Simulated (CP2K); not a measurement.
# revPBE-D3(BJ)/TZV2P-MOLOPT-PBE-GTH (core potential) run of BSiH5 (boranylsilane)

Aim: the energy change on altering one bond length of BSiH5 (boranylsilane) at revPBE-D3(BJ)/TZV2P-MOLOPT-PBE-GTH (core potential), from 2 runs. 

Program for the calculation: CP2K 2026.2.

## Step 1: Starting point

BSiH5: 7 atoms, total charge 0, spin state singlet. SMILES: `B[SiH3]`. Geometry: relaxed at PBE0-D4/def2-TZVP.

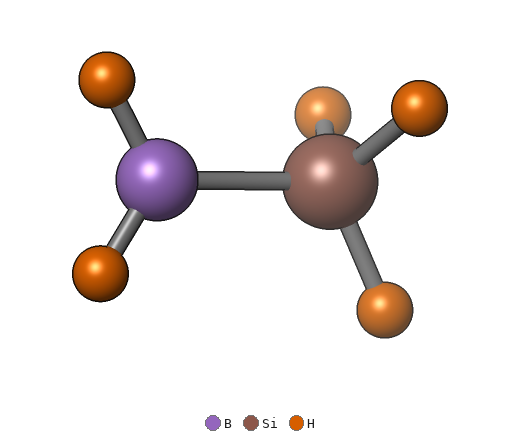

The structure, seen from a chosen angle (boron purple, silicon brown, hydrogen orange).

## Step 2: A single-point energy at revPBE-D3(BJ)/TZV2P-MOLOPT-PBE-GTH (core potential)

run.inp

```
&FORCE_EVAL
    METHOD QS
    &DFT
        BASIS_SET_FILE_NAME BASIS_MOLOPT_UZH
        POTENTIAL_FILE_NAME POTENTIAL_UZH
        &QS
            METHOD GPW
            EPS_DEFAULT 1.0E-10
        &END QS
        &MGRID
            CUTOFF 400
            REL_CUTOFF 50
            NGRIDS 4
        &END MGRID
        &POISSON
            PERIODIC NONE
            POISSON_SOLVER MULTIPOLE
        &END POISSON
        &SCF
            SCF_GUESS ATOMIC
            EPS_SCF 1.0E-06
            MAX_SCF 40
            &OT
                MINIMIZER DIIS
                PRECONDITIONER FULL_SINGLE_INVERSE
            &END OT
            &OUTER_SCF
                EPS_SCF 1.0E-06
                MAX_SCF 8
            &END OUTER_SCF
        &END SCF
        &XC
            &XC_FUNCTIONAL
                &PBE
                    PARAMETRIZATION REVPBE
                &END PBE
            &END XC_FUNCTIONAL
            &VDW_POTENTIAL
                POTENTIAL_TYPE PAIR_POTENTIAL
                &PAIR_POTENTIAL
                    TYPE DFTD3(BJ)
                    PARAMETER_FILE_NAME dftd3.dat
                    REFERENCE_FUNCTIONAL revPBE
                    R_CUTOFF 15
                &END PAIR_POTENTIAL
            &END VDW_POTENTIAL
        &END XC
        &PRINT
            &MOMENTS
                PERIODIC F
                REFERENCE COM
                MAX_MOMENT 1
            &END MOMENTS
            &MO_CUBES
                NLUMO 5
                NHOMO -1
                WRITE_CUBE F
            &END MO_CUBES
            &HIRSHFELD OFF
            &END HIRSHFELD
        &END PRINT
    &END DFT
    &SUBSYS
        &CELL
            ABC 9.6 10.4 9.4
            PERIODIC NONE
        &END CELL
        &COORD
            B     -0.043200    -1.189000     0.204300
            Si     0.089100     0.785300    -0.148500
            H     -1.126000    -1.690600     0.290100
            H      0.906400    -1.902500     0.335400
            H     -0.616000     1.093400    -1.427200
            H     -0.623600     1.516700     0.939600
            H      1.474500     1.318800    -0.239500
        &END COORD
        &TOPOLOGY
            &CENTER_COORDINATES
            &END CENTER_COORDINATES
        &END TOPOLOGY
        &KIND B
            BASIS_SET TZV2P-MOLOPT-PBE-GTH-q3
            POTENTIAL GTH-PBE-q3
        &END KIND
        &KIND Si
            BASIS_SET TZV2P-MOLOPT-PBE-GTH-q4
            POTENTIAL GTH-PBE-q4
        &END KIND
        &KIND H
            BASIS_SET TZV2P-MOLOPT-PBE-GTH-q1
            POTENTIAL GTH-PBE-q1
        &END KIND
    &END SUBSYS
&END FORCE_EVAL

&GLOBAL
    PROJECT_NAME run
    RUN_TYPE ENERGY
    PRINT_LEVEL MEDIUM
&END GLOBAL
```

Run with:

```bash
$ OMP_NUM_THREADS=1 cp2k.psmp -i run.inp -o run.out
```

The program printed:

```text
CP2K| version string:                                       CP2K version 2026.2
[...]
 GLOBAL| Method name                                                        CP2K
[...]
 GLOBAL| Run type                                                         ENERGY
[...]
 DFT| Spin restricted Kohn-Sham (RKS) calculation                            RKS
 DFT| Multiplicity                                                             1
[...]
 DFT| Charge                                                                   0
[...]
 FUNCTIONAL| PBE:
[...]
 QS| Method:                                                                 GPW
[...]
 QS| Density cutoff [a.u.]:                                                200.0
[...]
 QS| Relative density cutoff [a.u.]:                                        25.0
[...]
                             - Atoms:                                          7
[...]
                             - Spherical basis functions:                    128
[...]
 Number of electrons:                                                         12
[...]
     1 OT DIIS     0.80E-01    0.8     0.12969883        -8.2726025091 -8.27E+00
[...]
    28 OT DIIS     0.80E-01    0.9     0.00000098        -9.6834591399 -2.59E-10
  *** SCF run converged in    28 steps ***
[...]
  Overlap energy of the core charge distribution:               0.00000312957310
  Self energy of the core charge distribution:                -23.34431563401615
  Core Hamiltonian energy:                                      6.58073327247479
  Hartree energy:                                              11.09064612071111
  Exchange-correlation energy:                                 -4.00167918207571
  Dispersion energy:                                           -0.00884684658522
  Total energy:                                                -9.68345913991808
[...]
                     Mulliken Population Analysis
 #  Atom  Element  Kind  Atomic population                           Net charge
       1     B        1          3.016567                             -0.016567
       2     Si       2          3.668774                              0.331226
       3     H        3          1.034188                             -0.034188
       4     H        3          1.025283                             -0.025283
       5     H        3          1.083533                             -0.083533
       6     H        3          1.083753                             -0.083753
       7     H        3          1.087902                             -0.087902
 # Total charge                             12.000000                  0.000000
[...]
  Dipole moment [Debye]
    X=  0.8988745E-03 Y= -0.3154238E+00 Z=  0.5485801E-01  Total=      0.3201599
[...]
 HOMO - LUMO gap [eV] :    3.946019
 ENERGY| Total FORCE_EVAL ( QS ) energy [hartree]             -9.683459139918078
[...]
```

Wall time 26 s (1 thread of Intel Xeon 6975P-C (Granite Rapids), shared host); peak memory 0.81 GiB.

## Step 3: The distorted shape

calc.inp

```
&GLOBAL
    PROJECT calc
    RUN_TYPE ENERGY
    PRINT_LEVEL MEDIUM
&END GLOBAL
&FORCE_EVAL
    METHOD QUICKSTEP
    &DFT
        BASIS_SET_FILE_NAME BASIS_MOLOPT_UZH
        POTENTIAL_FILE_NAME POTENTIAL_UZH
        &QS
            METHOD GPW
            EPS_DEFAULT 1.0E-10
        &END QS
        &MGRID
            CUTOFF 400
            REL_CUTOFF 50
            NGRIDS 4
        &END MGRID
        &POISSON
            PERIODIC NONE
            POISSON_SOLVER MULTIPOLE
        &END POISSON
        &SCF
            SCF_GUESS ATOMIC
            EPS_SCF 1.0E-06
            MAX_SCF 150
            ADDED_MOS 10
            &DIAGONALIZATION
                ALGORITHM STANDARD
            &END DIAGONALIZATION
            &MIXING
                METHOD BROYDEN_MIXING
                ALPHA 0.3
                NBUFFER 8
            &END MIXING
        &END SCF
        &XC
            &XC_FUNCTIONAL
                &PBE
                    PARAMETRIZATION REVPBE
                &END PBE
            &END XC_FUNCTIONAL
            &VDW_POTENTIAL
                POTENTIAL_TYPE PAIR_POTENTIAL
                &PAIR_POTENTIAL
                    TYPE DFTD3(BJ)
                    PARAMETER_FILE_NAME dftd3.dat
                    REFERENCE_FUNCTIONAL revPBE
                    R_CUTOFF 15
                &END PAIR_POTENTIAL
            &END VDW_POTENTIAL
        &END XC
        &PRINT
            &MOMENTS
                PERIODIC F
                REFERENCE COM
                MAX_MOMENT 1
            &END MOMENTS
            &MO ON
                ENERGIES T
                OCCUPATION_NUMBERS T
                NDIGITS 6
                &EACH
                    QS_SCF 0
                &END EACH
                ADD_LAST NUMERIC
            &END MO
            &HIRSHFELD OFF
            &END HIRSHFELD
        &END PRINT
    &END DFT
    &SUBSYS
        &CELL
            ABC 9.8 10.4 9.4
            PERIODIC NONE
        &END CELL
        &COORD
            UNIT bohr
            B     -0.4744063    -2.3981343     0.4118696
            Si    -0.2243955     1.3327520    -0.2548258
            H     -2.5206017    -3.3460209     0.5740081
            H      1.3200776    -3.7464539     0.6596127
            H     -1.5568414     1.9149766    -2.6712186
            H     -1.5712033     2.7148977     1.8013852
            H      2.7864012     2.4921708    -0.4525894
        &END COORD
        &TOPOLOGY
            &CENTER_COORDINATES
            &END CENTER_COORDINATES
        &END TOPOLOGY
        &KIND B
            BASIS_SET TZV2P-MOLOPT-PBE-GTH-q3
            POTENTIAL GTH-PBE-q3
        &END KIND
        &KIND Si
            BASIS_SET TZV2P-MOLOPT-PBE-GTH-q4
            POTENTIAL GTH-PBE-q4
        &END KIND
        &KIND H
            BASIS_SET TZV2P-MOLOPT-PBE-GTH-q1
            POTENTIAL GTH-PBE-q1
        &END KIND
    &END SUBSYS
&END FORCE_EVAL
```

Run with:

```bash
$ OMP_NUM_THREADS=1 cp2k.psmp -i calc.inp > calc.out 2>&1
```

The program printed, cut to the lines that bear on the results:

```text
CP2K| version string:                                       CP2K version 2026.2
[...]
 GLOBAL| Method name                                                        CP2K
[...]
 GLOBAL| Run type                                                         ENERGY
[...]
 DFT| Spin restricted Kohn-Sham (RKS) calculation                            RKS
 DFT| Multiplicity                                                             1
[...]
 DFT| Charge                                                                   0
[...]
 FUNCTIONAL| PBE:
[...]
 QS| Method:                                                                 GPW
[...]
 QS| Density cutoff [a.u.]:                                                200.0
[...]
 QS| Relative density cutoff [a.u.]:                                        25.0
[...]
                             - Atoms:                                          7
[...]
                             - Spherical basis functions:                    128
[...]
 Number of electrons:                                                         12
[...]
     1 NoMix/Diag. 0.30E+00    0.9     0.93319205        -9.1859722750 -9.19E+00
[...]
    21 Broy./Diag. 0.30E+00    1.2     0.00000091        -9.6724751577  1.12E-06
  *** SCF run converged in    21 steps ***
[...]
  Overlap energy of the core charge distribution:               0.00000312085046
  Self energy of the core charge distribution:                -23.34431563401615
  Core Hamiltonian energy:                                      6.47361024300209
  Hartree energy:                                              11.16676771103428
  Exchange-correlation energy:                                 -3.95959858050752
  Dispersion energy:                                           -0.00894201807073
  Total energy:                                                -9.67247515770756
[...]
                     Mulliken Population Analysis
 #  Atom  Element  Kind  Atomic population                           Net charge
       1     B        1          3.005792                             -0.005792
       2     Si       2          3.665958                              0.334042
       3     H        3          1.033569                             -0.033569
[...]
  Dipole moment [Debye]
    X= -0.3069008E+00 Y= -0.4798983E+00 Z=  0.8322749E-01  Total=      0.5756886
 ENERGY| Total FORCE_EVAL ( QS ) energy [hartree]             -9.672475157707559
[...]
```

Wall time 25 s (1 thread of Intel Xeon 6975P-C (Granite Rapids), shared host); peak memory 1.4 GiB.

## Step 4: Outcome

Level: revPBE-D3(BJ)/TZV2P-MOLOPT-PBE-GTH (core potential).

| quantity | value |
| --- | --- |
| first shape: total energy | -9.68346 Eh |
| first shape: dipole moment | 0.32 D |
| first shape: HOMO energy | -7.22 eV |
| first shape: LUMO energy | -3.27 eV |
| first shape: HOMO–LUMO gap | 3.95 eV |
| first shape: dispersion energy | -23.23 kJ/mol |
| distorted shape: total energy | -9.67248 Eh |
| distorted shape: dipole moment | 0.58 D |
| distorted shape: HOMO energy | -7.26 eV |
| distorted shape: LUMO energy | -3.34 eV |
| distorted shape: HOMO–LUMO gap | 3.92 eV |
| distorted shape: dispersion energy | -23.48 kJ/mol |
| energy change with the Si2–H7 bond stretched from 1.487 to 1.711 Å | 0.299 eV |

In words: With the Si2–H7 bond stretched from 1.487 to 1.711 Å the energy rises by 0.30 eV (28.8 kJ/mol). The first shape isn't relaxed at this level, so the change isn't measured from a minimum.
